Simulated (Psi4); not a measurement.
Energy and gradient calculation of CH5AlF (part 1 of 2)

The run: energy and gradient calculation of CH5AlF, multiplicity 2. Method and program: HF/6-311+G**, UHF (Psi4 1.11).

The geometry comes from this level: GFN2-xTB.

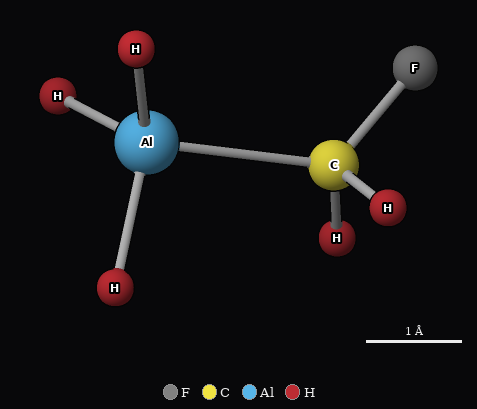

**Figure 1.** The input geometry (ball-and-stick view, seen at a tilt). Sticks mark near contacts. Bond lengths as drawn: Al–C 2.07 Å, Al–H 1.61 to 1.62 Å, C–F 1.42 Å and C–H 1.11 Å.

Key numbers

```tsv
quantity	value
outcome	converged
total energy	−382.002590 hartree
basis functions	104
largest force	4.211 eV/Å
⟨S²⟩	0.826
dipole moment	3.41 D
hardware	1 thread of Intel Xeon @ 2.90GHz (Ice Lake), 16 GiB of memory available, shared host
wall time	8.1 s
peak memory	0.41 GiB
```

Input (ch5alf.py)
```python
import psi4

psi4.set_memory('1600 MB')
psi4.set_num_threads(1)
psi4.core.set_output_file('psi4.out', False)

m = psi4.geometry("""
0 2
F
C 1 1.418127
Al 2 2.073397 1 126.1387
H 2 1.108253 1 103.59473 3 -125.50741
H 2 1.108015 4 104.22914 1 108.11727
H 3 1.605381 2 111.56091 5 -60.66292
H 3 1.620799 6 111.42441 2 -109.85655
H 3 1.605175 6 111.54308 7 -124.84812
units angstrom
symmetry c1
no_reorient
no_com
""")

options = {'basis': '6-311+G**', 'reference': 'uhf', 'puream': True, 'e_convergence': 1e-09, 'd_convergence': 1e-08, 'scf_type': 'pk', 'maxiter': 200}
psi4.set_options(options)

result, w = psi4.gradient('hf', molecule=m, return_wfn=True)
psi4.oeprop(w, 'DIPOLE', 'MAYER_INDICES', 'WIBERG_LOWDIN_INDICES')
print('gradient / Eh bohr^-1')
print(result.np.round(6))
print(f'energy = {w.energy():.10f} Eh')
```

Command:
```bash
python ch5alf.py
```

Output
```
gradient() will perform analytic gradient computation.

   => Loading Basis Set <=

    Name: 6-311+G**
    Role: ORBITAL
    Keyword: BASIS

         ---------------------------------------------------------
                                   SCF
                              UHF Reference
                        1 Threads,   1525 MiB Core
         ---------------------------------------------------------

  ==> Geometry <==

    Molecular point group: c1
    Full point group: C1

    Geometry (in Angstrom), charge = 0, multiplicity = 2:

       Center              X                  Y                   Z               Mass
    ------------   -----------------  -----------------  -----------------  -----------------
         F            0.000207005232     0.793515997043    -1.597619026974    18.998403162730
         C            0.000207005232     0.793515997043    -0.179492026974    12.000000000000
         AL           0.000207005232    -0.880942276073     1.043277211764    26.981538530000
         H           -0.876679489329     1.419164177383     0.081005846537     1.007825032230
         H            0.872478324324     1.425120328924     0.081114868681     1.007825032230
         H            1.331612798613    -1.755871023253     0.845523688739     1.007825032230
         H           -0.016516147262    -0.146646033203     2.488102032384     1.007825032230
         H           -1.322804449586    -1.763885179941     0.827315873661     1.007825032230

  Running in c1 symmetry.

  Rotational constants: A =      0.99425  B =      0.12974  C =      0.12331 [cm^-1]
  Rotational constants: A =  29806.81347  B =   3889.41120  C =   3696.80109 [MHz]
  Nuclear repulsion =   97.088010358665500

  Charge       = 0
  Multiplicity = 2
  Electrons    = 33
  Nalpha       = 17
  Nbeta        = 16

  ==> Algorithm <==

  SCF Algorithm Type is PK.
  DIIS enabled.
  MOM disabled.
  Fractional occupation disabled.
  Guess Type is SAD.
  Energy threshold   = 1.00e-09
  Density threshold  = 1.00e-08
  Integral threshold = 1.00e-12

  ==> Primary Basis <==

  Basis Set: 6-311+G**
    Blend: 6-311+G**
    Number of shells: 54
    Number of basis functions: 104
    Number of Cartesian functions: 107
    Spherical Harmonics?: true
    Max angular momentum: 2

  ==> Integral Setup <==

  Using in-core PK algorithm.
   Calculation information:
      Number of atoms:                   8
      Number of AO shells:              54
      Number of primitives:             93
      Number of atomic orbitals:       107
      Number of basis functions:       104

      Integral cutoff                 1.00e-12
      Number of threads:                 1

  Performing in-core PK
  Using 29817060 doubles for integral storage.
  We computed 977266 shell quartets total.
  Whereas there are 1103355 unique shell quartets.

  ==> DiskJK: Disk-Based J/K Matrices <==

    J tasked:                  Yes
    K tasked:                  Yes
    wK tasked:                  No
    Memory [MiB]:             1144
    Schwarz Cutoff:          1E-12

  Minimum eigenvalue in the overlap matrix is 1.0818955329E-03.
  Reciprocal condition number of the overlap matrix is 1.3950756749E-04.
    Using symmetric orthogonalization.

  ==> Pre-Iterations <==

  SCF Guess: Superposition of Atomic Densities via on-the-fly atomic UHF (no occupation information).

   -------------------------
    Irrep   Nso     Nmo
   -------------------------
     A        104     104
   -------------------------
    Total     104     104
   -------------------------

  ==> Iterations <==

                        Total Energy        Delta E     RMS |[F,P]|

   @UHF iter SAD:  -381.07385091301165   -3.81074e+02   0.00000e+00
   @UHF iter   1:  -381.91689481404421   -8.43044e-01   3.22667e-03 ADIIS/DIIS
   @UHF iter   2:  -381.98448559854091   -6.75908e-02   1.46334e-03 ADIIS/DIIS
   @UHF iter   3:  -381.99709434700480   -1.26087e-02   5.14190e-04 ADIIS/DIIS
   @UHF iter   4:  -382.00127162363361   -4.17728e-03   2.25546e-04 ADIIS/DIIS
   @UHF iter   5:  -382.00237283652933   -1.10121e-03   9.74896e-05 DIIS
   @UHF iter   6:  -382.00256920425340   -1.96368e-04   3.63355e-05 DIIS
   @UHF iter   7:  -382.00259968066916   -3.04764e-05   1.09026e-05 DIIS
   @UHF iter   8:  -382.00260376292869   -4.08226e-06   6.31259e-06 DIIS
   @UHF iter   9:  -382.00260589526550   -2.13234e-06   6.06750e-06 DIIS
   @UHF iter  10:  -382.00260669685133   -8.01586e-07   6.17675e-06 DIIS
   @UHF iter  11:  -382.00259696310371    9.73375e-06   4.35901e-06 DIIS
   @UHF iter  12:  -382.00259048248955    6.48061e-06   1.87496e-06 DIIS
   @UHF iter  13:  -382.00259007512904    4.07361e-07   7.92683e-07 DIIS
   @UHF iter  14:  -382.00259009051990   -1.53909e-08   3.61271e-07 DIIS
   @UHF iter  15:  -382.00259009798998   -7.47008e-09   1.77045e-07 DIIS
   @UHF iter  16:  -382.00259010069419   -2.70421e-09   1.03949e-07 DIIS
   @UHF iter  17:  -382.00259010179053   -1.09634e-09   5.48524e-08 DIIS
   @UHF iter  18:  -382.00259010213296   -3.42425e-10   2.26384e-08 DIIS
   @UHF iter  19:  -382.00259010217053   -3.75735e-11   1.18311e-08 DIIS
   @UHF iter  20:  -382.00259010217798   -7.44649e-12   6.02805e-09 DIIS
  Energy and wave function converged.

  ==> Post-Iterations <==

   @Spin Contamination Metric:   7.568080254E-02
   @S^2 Expected:                7.500000000E-01
   @S^2 Observed:                8.256808025E-01
   @S   Expected:                5.000000000E-01
   @S   Observed:                5.000000000E-01

    Orbital Energies [Eh]
    ---------------------

    Alpha Occupied:

       1A    -58.487190     2A    -26.245128     3A    -11.267354
       4A     -4.899936     5A     -3.220395     6A     -3.213278
       7A     -3.212970     8A     -1.545405     9A     -0.898133
      10A     -0.685985    11A     -0.656086    12A     -0.642250
      13A     -0.612010    14A     -0.594299    15A     -0.491723
      16A     -0.452022    17A     -0.393924

    Alpha Virtual:

      18A      0.045170    19A      0.054829    20A      0.059039
      21A      0.065227    22A      0.113846    23A      0.123955
      24A      0.125891    25A      0.139498    26A      0.148344
      27A      0.151468    28A      0.192723    29A      0.224382
      30A      0.255011    31A      0.272827    32A      0.280138
      33A      0.314393    34A      0.334787    35A      0.364756
      36A      0.393888    37A      0.406779    38A      0.430829
      39A      0.452066    40A      0.460187    41A      0.490587
      42A      0.522487    43A      0.553441    44A      0.567555
      45A      0.672718    46A      0.712325    47A      0.727080
      48A      0.843777    49A      0.856041    50A      0.863628
      51A      0.874753    52A      0.900028    53A      0.927681
      54A      0.952253    55A      0.971808    56A      1.023278
      57A      1.164504    58A      1.340591    59A      1.412144
      60A      1.449147    61A      1.575725    62A      1.590026
      63A      1.636662    64A      1.677588    65A      1.700826
      66A      1.747886    67A      1.775597    68A      1.801256
      69A      1.865064    70A      1.886372    71A      1.900207
      72A      2.041295    73A      2.049978    74A      2.157524
      75A      2.172240    76A      2.218605    77A      2.268933
      78A      2.313982    79A      2.438804    80A      2.760831
      81A      2.786965    82A      2.807730    83A      2.830664
      84A      2.870593    85A      2.969910    86A      3.081758
      87A      3.361810    88A      3.539559    89A      3.919313
      90A      4.279451    91A      4.294177    92A      4.488139
      93A      4.593636    94A      4.870001    95A      5.254946
      96A      6.996170    97A      7.024601    98A      7.222161
      99A      8.882197   100A      8.927099   101A      8.942001
     102A     24.927762   103A     68.806921   104A    123.013365

    Beta Occupied:

       1A    -58.487285     2A    -26.245049     3A    -11.268031
       4A     -4.900782     5A     -3.216400     6A     -3.213240
       7A     -3.212047     8A     -1.545221     9A     -0.898278
      10A     -0.654803    11A     -0.643707    12A     -0.626944
      13A     -0.537669    14A     -0.491819    15A     -0.406056
      16A     -0.381786

    Beta Virtual:

      17A     -0.128271    18A      0.047238    19A      0.058276
      20A      0.061134    21A      0.065918    22A      0.119020
      23A      0.123471    24A      0.127816    25A      0.141956
      26A      0.157332    27A      0.167160    28A      0.193090
      29A      0.243252    30A      0.268580    31A      0.281980
      32A      0.284273    33A      0.314972    34A      0.335735
      35A      0.365512    36A      0.393676    37A      0.408611
      38A      0.433991    39A      0.458286    40A      0.491615
      41A      0.519279    42A      0.531341    43A      0.573474
      44A      0.584551    45A      0.673097    46A      0.712857
      47A      0.741237    48A      0.855188    49A      0.862155
      50A      0.878919    51A      0.898943    52A      0.904963
      53A      0.927778    54A      0.964841    55A      0.978000
      56A      1.022909    57A      1.164983    58A      1.349699
      59A      1.414286    60A      1.514364    61A      1.617405
      62A      1.647904    63A      1.648748    64A      1.678104
      65A      1.734319    66A      1.777554    67A      1.790936
      68A      1.813430    69A      1.867016    70A      1.889535
      71A      1.917725    72A      2.050271    73A      2.075098
      74A      2.174067    75A      2.191760    76A      2.248205
      77A      2.277455    78A      2.315419    79A      2.439972
      80A      2.785908    81A      2.790221    82A      2.851106
      83A      2.877235    84A      2.897295    85A      2.968179
      86A      3.082036    87A      3.361040    88A      3.539114
      89A      3.919264    90A      4.279507    91A      4.294254
      92A      4.488190    93A      4.593766    94A      4.868355
      95A      5.255009    96A      6.996254    97A      7.024636
      98A      7.222314    99A      8.882492   100A      8.933731
     101A      8.939285   102A     24.927215   103A     68.806965
     104A    123.012623

    Final Occupation by Irrep:
              A
    DOCC [    16 ]
    SOCC [     1 ]
    NA   [    17 ]
    NB   [    16 ]

  @UHF Final Energy:  -382.00259010217798

   => Energetics <=

    Nuclear Repulsion Energy =             97.0880103586654997
    One-Electron Energy =                -723.9339966975694551
    Two-Electron Energy =                 244.8433962367259369
    Total Energy =                       -382.0025901021779760

  UHF NO Occupations:
  HONO-2 :   15  A 1.9998341
  HONO-1 :   16  A 1.9617054
  HONO-0 :   17  A 1.0000000
  LUNO+0 :   18  A 0.0382946
  LUNO+1 :   19  A 0.0001659
  LUNO+2 :   20  A 0.0000745
  LUNO+3 :   21  A 0.0000341

Computation Completed

Properties will be evaluated at   0.000000,   0.000000,   0.000000 [a0]

Properties computed using the SCF density matrix

 Multipole Moments:

 ------------------------------------------------------------------------------------
     Multipole            Electronic (a.u.)      Nuclear  (a.u.)        Total (a.u.)
 ------------------------------------------------------------------------------------

 L = 1.  Multiply by 2.5417464519 to convert [e a0] to [Debye]
 Dipole X            :          0.0416612           -0.0115515            0.0301097
 Dipole Y            :         -0.4011236           -0.7022739           -1.1033975
 Dipole Z            :         -3.8329532            4.5923041            0.7593508
 Magnitude           :                                                    1.3397785

 ------------------------------------------------------------------------------------

	total time  =          3 seconds =       0.05 minutes

         ------------------------------------------------------------
                                   SCF GRAD
         ------------------------------------------------------------

  ==> Geometry <==

    Molecular point group: c1
    Full point group: C1

    Geometry (in Angstrom), charge = 0, multiplicity = 2:
```
